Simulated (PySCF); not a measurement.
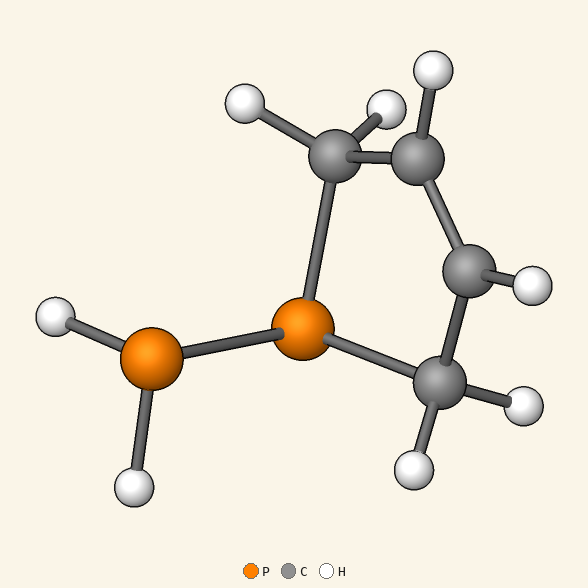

Figure drawn from computed geometries.

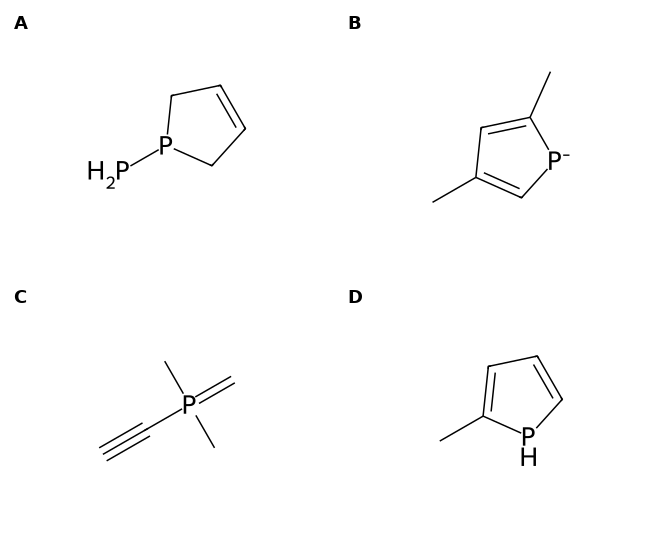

Which structural formula matches the 3D model?

A, `PP1CC=CC1`.

Time and hardware: 4 timed runs behind this (inputs of 13 to 15 atoms) took 59 to 78 s of wall time each, on one thread (processor not recorded).
